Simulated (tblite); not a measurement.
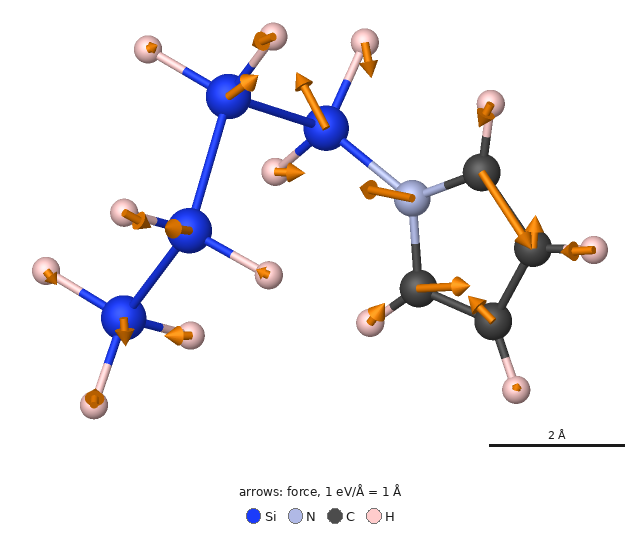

Starting geometry of C4H13NSi4 with the computed forces as orange arrows. A ball-and-stick model, seen at a tilt.

All numbers below come from GFN2-xTB geometry optimisation, gas phase in tblite 0.8.0. 

> What follows when this structure is relaxed?

It isn't relaxed: the largest force vector, on a C atom, is 1.42 eV/Å. The final displacements have little in common with the starting forces (cosine between the two patterns 0.10). The energy falls by 6.85 kcal/mol in 216 geometry steps. The atom that moves furthest after the best rigid fit is an H atom (2.04 Å). Largest moves by element: H 2.04 Å, Si 1.01 Å, C 0.89 Å, N 0.29 Å. Some distances before and after: Si–Si 2.297 → 2.333 Å, H–Si 1.506 → 1.474 Å, H–Si 1.492 → 1.462 Å, C–C 1.385 → 1.362 Å. Bond angles that change, for instance: Si–Si–Si 107.4° → 115.6°, Si–Si–H 109.5° → 117.7°, N–Si–H 110.2° → 103.1°. Among other motions, torsion angles change about Si–Si by about 70°, Si–Si by about 35°, N–Si by about 30°. Cost: 2.9 s on 1 thread of Arm Neoverse V1, on a shared host.
